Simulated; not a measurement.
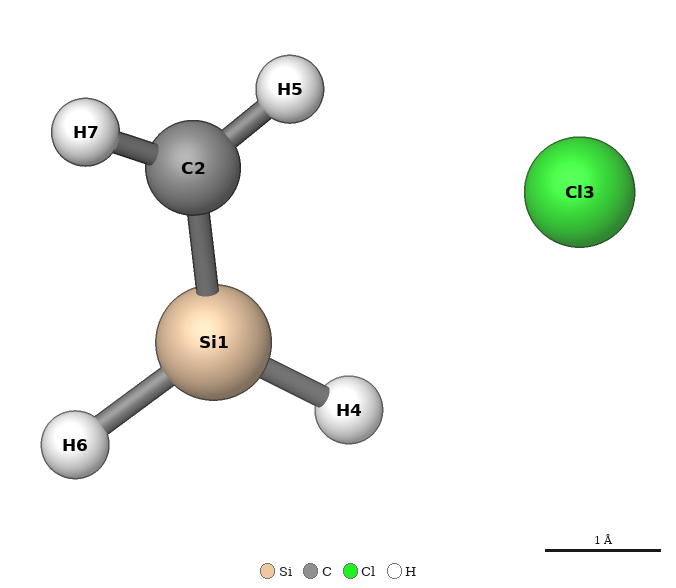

Numbered structure. The species has charge −1 and is a spin singlet. The geometry was computed by an optimisation with PBE0-D4/def2-TZVPD. No frequency run is at hand to confirm it as a minimum.

Give these bond angles: C2–Si1–H4, C2–Si1–H6, H4–Si1–H6, Si1–C2–H5, Si1–C2–H7, H5–C2–H7.

```tsv
angle	degrees
C2–Si1–H4	129.6
C2–Si1–H6	116.4
H4–Si1–H6	114.0
Si1–C2–H5	119.4
Si1–C2–H7	122.0
H5–C2–H7	118.6
```

Timing: a run of the PBE0-D4/def2-TZVPD calculation behind this (7 atoms in its input) needed 72 s of wall time on 2 threads of Arm Neoverse V1. The host was shared, so the time is rough. The program was a development build.
